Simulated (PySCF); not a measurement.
# C₆H₁₀O: a tour of settings, part 2 of 2

PySCF 2.14.0. Atoms count from 0.

## 3. Nuclear shieldings: LC-wPBE/cc-pVDZ

Job settings and geometry (Å):

```
{"job": {"kind": "nmr", "xc": "LC-wPBE", "basis": "cc-pVDZ", "pop": true, "scf": {"conv": 1e-06, "guess": "huckel"}}, "charge": 0, "multiplicity": 1}
C      2.793696     0.283358    -0.517634
C      1.509130     0.566543    -0.615268
C      0.474969     0.147098     0.387033
C     -0.380771    -1.025129    -0.137008
C     -1.770635    -0.688571     0.395355
C     -1.745060     0.836363     0.326191
O     -0.427860     1.215092     0.668909
H      3.503874     0.584674    -1.268278
H      3.188696    -0.267813     0.319966
H      1.122985     1.127397    -1.455269
H      0.966140    -0.125617     1.331873
H     -0.004975    -1.985338     0.207685
H     -0.381646    -1.019522    -1.228603
H     -1.869887    -1.014604     1.431176
H     -2.574693    -1.121367    -0.194992
H     -2.425234     1.319781     1.030364
H     -1.985727     1.179686    -0.691411
```

Level: GIAO LC-wPBE/cc-pVDZ NMR shielding, non-relativistic, gas phase.

Log:

```text
final grid: 132176 points
cycle   1  E = -308.0702103398  dE = -2.075e+00  |g| = 2.723e+00  |ddm| = 9.287e+00
cycle   2  E = -308.3325275959  dE = -2.623e-01  |g| = 2.546e+00  |ddm| = 7.659e+00
cycle   3  E = -309.6500478873  dE = -1.318e+00  |g| = 2.296e-01  |ddm| = 3.536e+00
cycle   4  E = -309.6597361768  dE = -9.688e-03  |g| = 1.163e-01  |ddm| = 5.328e-01
cycle   5  E = -309.6626375419  dE = -2.901e-03  |g| = 1.414e-02  |ddm| = 1.995e-01
cycle   6  E = -309.6627107048  dE = -7.316e-05  |g| = 5.803e-03  |ddm| = 3.850e-02
cycle   7  E = -309.6627224263  dE = -1.172e-05  |g| = 1.118e-03  |ddm| = 1.479e-02
cycle   8  E = -309.6627230941  dE = -6.679e-07  |g| = 6.160e-04  |ddm| = 3.932e-03
converged SCF energy = -309.6627230941

GIAO shielding tensors (ppm)
atom      isotropic    diamagn.    paramagn.     s11        s22        s33       span
  0 C       86.327     254.043    -167.715    -24.007    100.383    182.606    206.613
  1 C       56.076     253.032    -196.956    -63.492     69.005    162.715    226.207
  2 C      121.825     246.718    -124.892     86.594    115.829    163.053     76.459
  3 C      167.551     248.454     -80.903    139.367    174.359    188.928     49.561
  4 C      173.868     248.620     -74.752    150.073    183.901    187.629     37.556
  5 C      135.446     244.953    -109.506     93.756    130.337    182.245     88.489
  6 O      294.374     393.443     -99.069    216.521    303.678    362.922    146.401
  7 H       26.553      28.604      -2.051     23.489     25.759     30.412      6.923
  8 H       26.475      32.658      -6.183     22.659     25.676     31.089      8.430
  9 H       25.585      32.277      -6.692     22.321     24.932     29.501      7.180
 10 H       27.327      33.899      -6.571     23.819     25.716     32.447      8.628
 11 H       29.814      31.872      -2.058     25.901     27.819     35.721      9.819
 12 H       30.275      33.015      -2.740     25.617     29.516     35.692     10.074
 13 H       30.039      30.710      -0.670     25.477     27.545     37.095     11.618
 14 H       30.161      29.740       0.421     26.193     27.067     37.223     11.030
 15 H       27.799      28.724      -0.925     23.546     26.154     33.696     10.150
 16 H       28.061      31.036      -2.975     23.174     26.550     34.460     11.286
```

Run time: 23 s. Hardware: 1 thread of Arm Neoverse V2, shared host; peak memory 0.74 GiB.

The references, computed at this level on geometries of the same kind, shield at (ppm): ¹H TMS 31.81, ¹³C TMS 203.1, ¹⁷O H2O 349.0. Their shielding less the atom's gives the shift. The references are single molecules in the gas phase, so shifts against H2O, NH3, PH3, H3PO4 or CFCl3 are not on the usual liquid scales and can be off by tens of ppm.

| atoms | environment | σ (ppm) | δ (ppm) |
| --- | --- | --- | --- |
| C1 | alkene CH | 56.1 | 147.1 |
| C0 | terminal =CH2 carbon | 86.3 | 116.8 |
| C2 | allylic sp3 CH bonded to O | 121.8 | 81.3 |
| C5 | sp3 CH2 bonded to O | 135.4 | 67.7 |
| C3 | sp3 CH2 in a ring | 167.6 | 35.6 |
| C4 | sp3 CH2 in a ring | 173.9 | 29.3 |
| H9 | hydrogen on an alkene CH | 25.58 | 6.22 |
| H8 | hydrogen on a terminal =CH2 carbon | 26.48 | 5.33 |
| H7 | hydrogen on a terminal =CH2 carbon | 26.55 | 5.26 |
| H10 | hydrogen on an allylic sp3 CH bonded to O | 27.33 | 4.48 |
| H15 | hydrogen on an sp3 CH2 bonded to O | 27.80 | 4.01 |
| H16 | hydrogen on an sp3 CH2 bonded to O | 28.06 | 3.75 |
| H11 | hydrogen on an sp3 CH2 in a ring | 29.81 | 1.99 |
| H13 | hydrogen on an sp3 CH2 in a ring | 30.04 | 1.77 |
| H14 | hydrogen on an sp3 CH2 in a ring | 30.16 | 1.65 |
| H12 | hydrogen on an sp3 CH2 in a ring | 30.28 | 1.53 |
| O6 | ether oxygen | 294.4 | 54.6 |

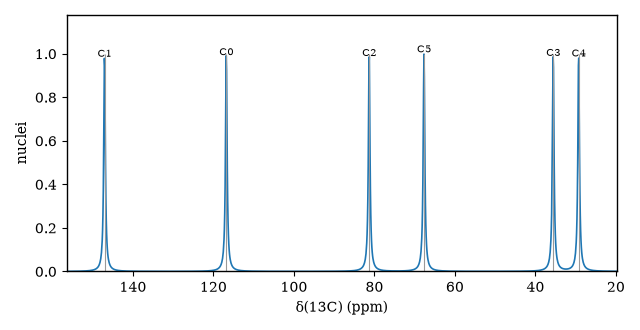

¹³C lines at the computed shifts, without couplings. Lines are broadened to a width of 0.47 ppm (Lorentzian).

Charges from the same density, by scheme (e):

| atoms | Mulliken | IAO | Hirshfeld | ESP fit |
| --- | --- | --- | --- | --- |
| C0 | 0.00 | -0.32 | -0.11 | -0.39 |
| C1 | -0.05 | -0.13 | -0.05 | -0.30 |
| C2 | 0.06 | 0.08 | 0.04 | 0.47 |
| C3 | -0.04 | -0.28 | -0.07 | -0.19 |
| C4 | -0.09 | -0.28 | -0.08 | -0.15 |
| C5 | 0.12 | -0.05 | 0.00 | 0.02 |
| O6 | -0.30 | -0.41 | -0.15 | -0.42 |

Mulliken charges:

C0 0.00; C1 -0.05; C2 0.06; C3 -0.04; C4 -0.09; C5 0.12; O6 -0.30; H7 0.04; H8 0.03; H9 0.01; H10 0.01; H11 0.04; H12 0.04; H13 0.04; H14 0.04; H15 0.04; H16 0.02

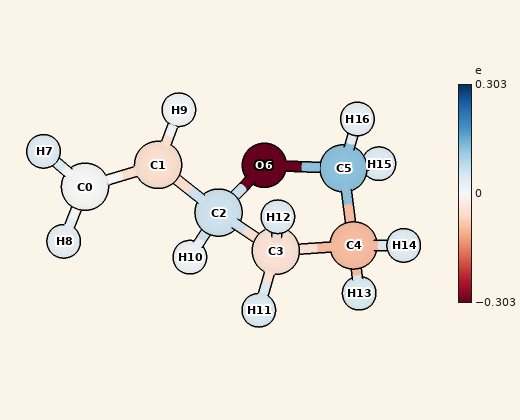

Mulliken charges, as colours on the atoms.

Mayer bond orders: C0–C1 2.02, C1–C2 1.03, C2–C3 1.03, C3–C4 1.06, C4–C5 1.06, C5–O6 1.06, O6–C2 1.02.

Ring of atoms C2, C3, C4, C5, O6: NICS(0) -7.0, NICS(1) -3.0, NICS(1)zz -5.1 ppm (means of both faces).

## 4. NMR shieldings: PBE0/6-31++G**

Same as in step 3 but for these lines:

```diff
@@ -1,2 +1,2 @@
-{"job": {"kind": "nmr", "xc": "LC-wPBE", "basis": "cc-pVDZ", "pop": true, "scf": {"conv": 1e-06, "guess": "huckel"}}, "charge": 0, "multiplicity": 1}
+{"job": {"kind": "nmr", "xc": "PBE0", "basis": "6-31++G**", "pop": false, "scf": {"level_shift": 0.2}}, "charge": 0, "multiplicity": 1}
 C      2.793696     0.283358    -0.517634
```

Method: GIAO PBE0/6-31++G** NMR shielding, non-relativistic, gas phase.

Log:

```text
final grid: 132176 points
cycle   1  E = -309.4238871039  dE =  9.140e-01  |g| = 5.792e-01  |ddm| = 4.954e+00
cycle   2  E = -309.4337396629  dE = -9.853e-03  |g| = 6.014e-01  |ddm| = 3.014e+00
cycle   3  E = -309.4963041232  dE = -6.256e-02  |g| = 8.888e-02  |ddm| = 1.118e+00
cycle   4  E = -309.4980455358  dE = -1.741e-03  |g| = 2.020e-02  |ddm| = 3.032e-01
cycle   5  E = -309.4981531589  dE = -1.076e-04  |g| = 3.755e-03  |ddm| = 1.104e-01
cycle   6  E = -309.4981578896  dE = -4.731e-06  |g| = 1.832e-03  |ddm| = 2.658e-02
cycle   7  E = -309.4981588831  dE = -9.934e-07  |g| = 5.756e-04  |ddm| = 1.158e-02
cycle   8  E = -309.4981590167  dE = -1.337e-07  |g| = 1.725e-04  |ddm| = 5.122e-03
cycle   9  E = -309.4981590363  dE = -1.958e-08  |g| = 7.489e-05  |ddm| = 2.110e-03
cycle  10  E = -309.4981590401  dE = -3.769e-09  |g| = 2.141e-05  |ddm| = 7.524e-04
cycle  11  E = -309.4981590406  dE = -5.655e-10  |g| = 8.677e-06  |ddm| = 3.001e-04
level shift removed, Fock matrix diagonalised once more
converged SCF energy = -309.4981590406

GIAO shielding tensors (ppm)
atom      isotropic    diamagn.    paramagn.     s11        s22        s33       span
  0 C       89.401     258.799    -169.398    -10.497    101.432    177.267    187.764
  1 C       56.923     260.802    -203.879    -53.048     67.487    156.329    209.377
  2 C      115.533     250.409    -134.877     83.072    108.952    154.574     71.502
  3 C      161.195     249.338     -88.144    132.666    167.407    183.512     50.845
  4 C      167.770     245.442     -77.673    143.647    178.297    181.365     37.718
  5 C      128.778     243.926    -115.148     88.436    122.980    174.919     86.483
  6 O      274.469     390.820    -116.350    194.387    283.739    345.282    150.895
  7 H       26.609      29.413      -2.804     23.663     25.625     30.538      6.875
  8 H       26.510      32.576      -6.066     23.020     25.599     30.911      7.891
  9 H       25.445      30.124      -4.679     22.367     24.812     29.155      6.789
 10 H       27.105      32.583      -5.478     23.648     25.526     32.142      8.493
 11 H       29.678      31.227      -1.549     25.679     27.924     35.430      9.751
 12 H       30.164      32.120      -1.956     25.440     29.630     35.421      9.982
 13 H       29.899      29.038       0.861     25.218     27.595     36.883     11.665
 14 H       29.988      29.354       0.634     25.884     27.072     37.006     11.122
 15 H       27.561      29.080      -1.518     23.218     26.020     33.445     10.227
 16 H       27.758      29.247      -1.489     22.708     26.287     34.279     11.571
```

It took 23 s on 1 thread of Arm Neoverse V2, shared host; peak memory 0.83 GiB.

In short: δ C1 141.5, C0 109.1, C2 82.9, C5 69.7, H9 6.41, H8 5.34 ppm.

## 5. NMR shieldings: PBE/pcX-1

Same as in step 4 but for these lines:

```diff
@@ -1,2 +1,2 @@
-{"job": {"kind": "nmr", "xc": "PBE0", "basis": "6-31++G**", "pop": false, "scf": {"level_shift": 0.2}}, "charge": 0, "multiplicity": 1}
+{"job": {"kind": "nmr", "xc": "PBE", "basis": "pcX-1", "pop": true, "scf": {"aux": "def2-universal-jfit", "max_cycle": 92}}, "charge": 0, "multiplicity": 1}
 C      2.793696     0.283358    -0.517634
```

Method: PBE/pcX-1.

Log:

```text
KeyError: 'Element h (Z=1) not found in basis pcX-1 version 1'
```

It took 0.01 s on 1 thread of Arm Neoverse V2, shared host.

Why it failed: The basis pcX-1 has no functions for an element of the molecule, so the input was refused before any integral. Cure: choose a basis that covers all elements.

## 6. Shielding tensors: wB97X/3-21G

Same as in step 5 but for these lines:

```diff
@@ -1,2 +1,2 @@
-{"job": {"kind": "nmr", "xc": "PBE", "basis": "pcX-1", "pop": true, "scf": {"aux": "def2-universal-jfit", "max_cycle": 92}}, "charge": 0, "multiplicity": 1}
+{"job": {"kind": "nmr", "xc": "wB97X", "basis": "3-21G", "pop": true, "scf": {"aux": "def2-qzvpp-jkfit"}}, "charge": 0, "multiplicity": 1}
 C      2.793696     0.283358    -0.517634
```

Level: GIAO wB97X/3-21G NMR shielding, non-relativistic, gas phase.

Log:

```text
final grid: 132176 points
cycle   1  E = -307.9978401167  dE =  1.216e+00  |g| = 5.761e-01  |ddm| = 3.891e+00
cycle   2  E = -308.0118627475  dE = -1.402e-02  |g| = 5.817e-01  |ddm| = 1.089e+00
cycle   3  E = -308.0687525442  dE = -5.689e-02  |g| = 3.255e-02  |ddm| = 5.407e-01
cycle   4  E = -308.0690799396  dE = -3.274e-04  |g| = 1.525e-02  |ddm| = 6.509e-02
cycle   5  E = -308.0691398875  dE = -5.995e-05  |g| = 1.982e-03  |ddm| = 2.128e-02
cycle   6  E = -308.0691415819  dE = -1.694e-06  |g| = 6.217e-04  |ddm| = 5.757e-03
cycle   7  E = -308.0691417087  dE = -1.268e-07  |g| = 2.311e-04  |ddm| = 1.100e-03
cycle   8  E = -308.0691417278  dE = -1.909e-08  |g| = 7.249e-05  |ddm| = 4.798e-04
cycle   9  E = -308.0691417298  dE = -1.975e-09  |g| = 1.793e-05  |ddm| = 1.064e-04
cycle  10  E = -308.0691417300  dE = -1.936e-10  |g| = 3.755e-06  |ddm| = 5.274e-05
converged SCF energy = -308.0691417300

GIAO shielding tensors (ppm)
atom      isotropic    diamagn.    paramagn.     s11        s22        s33       span
  0 C      104.997     254.780    -149.783      6.718    118.287    189.987    183.270
  1 C       81.113     250.632    -169.519    -23.467     93.787    173.019    196.486
  2 C      137.046     236.255     -99.209    105.118    132.225    173.794     68.675
  3 C      179.398     242.297     -62.900    152.276    186.305    199.612     47.336
  4 C      184.900     245.584     -60.684    161.784    195.072    197.842     36.058
  5 C      149.397     240.602     -91.205    110.486    145.502    192.203     81.717
  6 O      307.659     390.265     -82.606    231.368    314.363    377.245    145.877
  7 H       27.891      29.461      -1.569     24.718     27.254     31.701      6.983
  8 H       27.763      31.047      -3.284     24.230     26.839     32.220      7.990
  9 H       27.169      29.899      -2.730     24.819     26.265     30.424      5.604
 10 H       28.709      31.001      -2.293     24.978     26.797     34.352      9.374
 11 H       31.321      31.118       0.203     26.868     29.418     37.678     10.810
 12 H       31.678      29.991       1.687     26.429     30.955     37.649     11.221
 13 H       31.396      30.981       0.416     26.320     28.654     39.215     12.895
 14 H       31.730      31.503       0.227     27.242     28.563     39.385     12.143
 15 H       29.087      29.967      -0.880     24.285     27.155     35.821     11.536
 16 H       29.361      28.814       0.547     23.954     27.771     36.358     12.404
```

It took 8 s on 1 thread of Arm Neoverse V2, shared host.

Key values: δ C1 130.9, C0 107.0, C2 75.0, C5 62.6, H9 6.23, H8 5.64 ppm.

## 7. Run by run: NMR shifts

Shifts (ppm) of some atoms, chosen among heavy atoms and hydrogens apart, with basis size and wall time:

| run | C1 | C0 | C2 | C5 | H8 | H16 | O6 | functions | time |
| --- | --- | --- | --- | --- | --- | --- | --- | --- | --- |
| LC-wPBE/cc-pVDZ | 147.1 | 116.8 | 81.3 | 67.7 | 5.33 | 3.75 | 54.6 | 148 | 23 s |
| PBE0/6-31++G** | 141.5 | 109.1 | 82.9 | 69.7 | 5.34 | 4.09 | 63.6 | 186 | 23 s |
| wB97X/3-21G | 130.9 | 107.0 | 75.0 | 62.6 | 5.64 | 4.04 | 26.5 | 83 | 8 s |

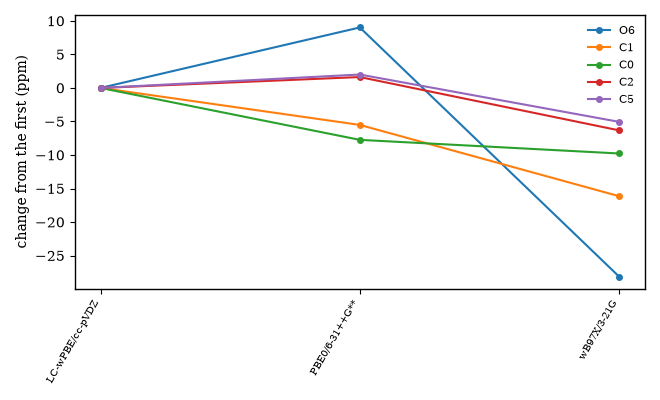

How five of the tabulated atoms move from run to run.

## 8. Results

The summary covers parts 1 to 2.

```
                                   quantity                                                           value
largest coupling of the table (BP86/6-31G*)                                         ¹J(C,H) C0–H7, 154.9 Hz
   ¹³C shifts against TMS (LC-wPBE/cc-pVDZ)                        147.1, 116.8, 81.3, 67.7, 35.6, 29.3 ppm
    ¹H shifts against TMS (LC-wPBE/cc-pVDZ)  6.22, 5.33, 5.26, 4.48, 4.01, 3.75, 1.99, 1.77, 1.65, 1.53 ppm
   ¹⁷O shifts against H2O (LC-wPBE/cc-pVDZ)                                                        54.6 ppm
                   range of the shift of O6                                                26.5 to 63.6 ppm
              property runs in this session                 5, of which 1 failed and 0 gave unsound results
```

What this shows: Single values in the summary come from the first run of each kind that ended normally (BP86/6-31G*; LC-wPBE/cc-pVDZ), which need not be the best level. Of the pairs tabulated at BP86/6-31G*, C0–H7 couples most strongly (154.9 Hz; Fermi contact 154.0 Hz). Couplings across rotatable bonds belong to this one conformer; where others are populated, the observed values are averages. At LC-wPBE/cc-pVDZ: Shielding is most anisotropic at C1 (span 226 ppm, paramagnetic term -197 ppm). Across the 3 runs the shift of O6 moves most, between 26.5 (wB97X/3-21G) and 63.6 ppm (PBE0/6-31++G**). Couplings from bases without tight functions are rough.
